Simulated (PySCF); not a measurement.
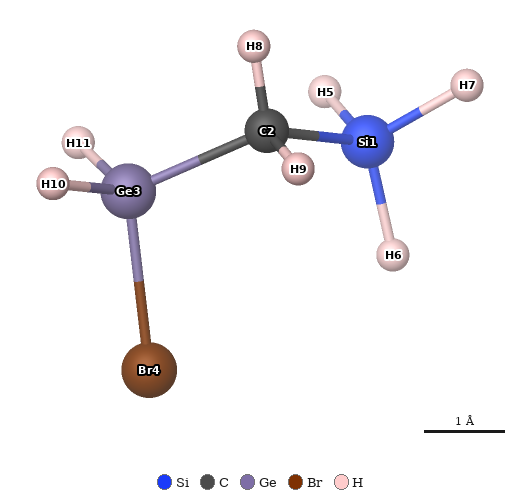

*The input geometry (ball-and-stick view, seen at a tilt; atoms are numbered from 1 in the order of the input). Sticks mark near contacts.*

Bond lengths as drawn: Br–Ge 2.32 Å, C–Ge 1.95 Å, C–H 1.10 Å, C–Si 1.89 Å, Ge–H 1.54 Å and H–Si 1.49 to 1.50 Å.

# Core-level calculation of CH7BrGeSi

The run: core-level calculation of CH7BrGeSi. Method and program: delta-SCF UKS PBE, pcX-2 on the ionised atom, pcseg-1 elsewhere, spin-free X2C (PySCF 2.14.0).

Figures and captions count atoms from 1; the log counts them from 0 in places.

### Input
```
{"job": {"kind": "xps", "xc": "PBE"}, "charge": 0, "multiplicity": 1}
Si    -0.860947     1.400507    -0.453852
C      0.473043     0.519638     0.546788
Ge     2.019571    -0.093248    -0.463004
Br     3.026085     1.743030    -1.452604
H     -1.333384     0.510355    -1.558770
H     -0.330572     2.664698    -1.041512
H     -2.024197     1.724710     0.427997
H      0.036441    -0.372660     1.028863
H      0.830181     1.185115     1.349487
H      3.084986    -0.738984     0.438499
H      1.615969    -1.032334    -1.611886
```

The first line tells a small driver script what to run in PySCF; the rest is the geometry in Å.

Run on 1 CPU thread, shared host.

Launched with:
```bash
OMP_NUM_THREADS=1 python <driver script> task.json out
```

### What the program printed
```
ground state, core basis on atom 0 (Si), 163 functions
  cycle   1  E = -5024.16159179  |g| = 4.60e-01
  cycle   2  E = -5024.06202775  |g| = 7.28e-01
  cycle   3  E = -5024.21814209  |g| = 7.71e-02
  cycle   4  E = -5024.21991087  |g| = 2.57e-02
  cycle   5  E = -5024.22008770  |g| = 1.15e-02
  cycle   6  E = -5024.22013162  |g| = 1.60e-03
  cycle   7  E = -5024.22013148  |g| = 3.35e-04
  E(ground) = -5024.22768433 Eh
hole in Si 1s of atom 0
  cycle   1  E = -4955.39529039  |g| = 4.42e+00
  cycle   2  E = -4951.25246617  |g| = 3.17e+00
  cycle   3  E = -4940.03215566  |g| = 3.56e+00
  cycle   4  E = -4956.22817267  |g| = 5.93e-01
  cycle   5  E = -4956.28134949  |g| = 5.55e-01
  cycle   6  E = -4956.47463490  |g| = 1.07e-01
  cycle   7  E = -4956.48192960  |g| = 4.32e-02
  cycle   8  E = -4956.48301503  |g| = 1.56e-02
  cycle   9  E = -4956.48314506  |g| = 5.56e-03
  cycle  10  E = -4956.48316765  |g| = 9.41e-04
  cycle  11  E = -4956.48316599  |g| = 2.77e-04
  E(ion) = -4956.49072244 Eh   <S^2> = 0.7515   hole on atom = 1.000   binding energy = 1843.217 eV
hole in Si 2p of atom 0
  cycle   1  E = -5019.98173693  |g| = 1.23e+00
  cycle   2  E = -5017.48287643  |g| = 2.10e+00
  cycle   3  E = -5020.05675834  |g| = 5.86e-01
  cycle   4  E = -5020.28545333  |g| = 2.20e-01
  cycle   5  E = -5020.29562417  |g| = 1.68e-01
  cycle   6  E = -5020.31256740  |g| = 2.85e-02
  cycle   7  E = -5020.31305629  |g| = 8.31e-03
  cycle   8  E = -5020.31310824  |g| = 2.95e-03
  cycle   9  E = -5020.31311575  |g| = 9.58e-04
  cycle  10  E = -5020.31311146  |g| = 2.12e-04
  E(ion) = -5020.32066010 Eh   <S^2> = 0.7518   hole on atom = 1.002   binding energy = 106.316 eV
  2p3/2 = 106.113 eV   2p1/2 = 106.736 eV
ground state, core basis on atom 1 (C), 152 functions
  cycle   1  E = -5024.15426836  |g| = 7.37e-02
  cycle   2  E = -5024.15408020  |g| = 3.29e-02
  cycle   3  E = -5024.15392706  |g| = 4.12e-02
  cycle   4  E = -5024.15440344  |g| = 5.50e-03
  cycle   5  E = -5024.15441372  |g| = 4.29e-04
  E(ground) = -5024.16198086 Eh
hole in C 1s of atom 1
  cycle   1  E = -5012.92967717  |g| = 1.53e+00
  cycle   2  E = -5010.84511027  |g| = 2.48e+00
  cycle   3  E = -5013.38410005  |g| = 4.37e-01
  cycle   4  E = -5013.39470279  |g| = 4.14e-01
  cycle   5  E = -5013.51018665  |g| = 1.00e-01
  cycle   6  E = -5013.51592741  |g| = 1.74e-02
  cycle   7  E = -5013.51612167  |g| = 5.58e-03
  cycle   8  E = -5013.51614405  |g| = 9.71e-04
  cycle   9  E = -5013.51614688  |g| = 4.30e-04
  E(ion) = -5013.52362288 Eh   <S^2> = 0.7619   hole on atom = 1.000   binding energy = 289.484 eV
```

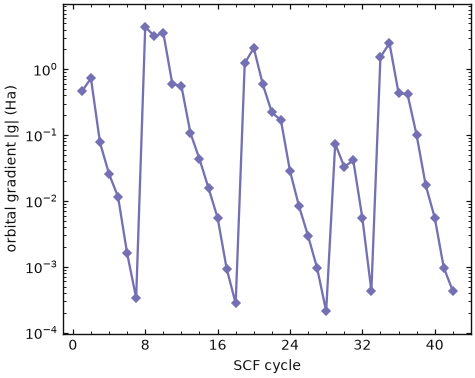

*Convergence of the self-consistent field: orbital gradient |g| against the SCF cycle.*

All cycles printed in the log are drawn one after another.

### Results in brief

```tsv
quantity	value
outcome	converged
wall time	12 s
peak memory	0.47 GiB
```

Hardware used: one thread of Arm Neoverse V2. The machine was shared with other jobs.
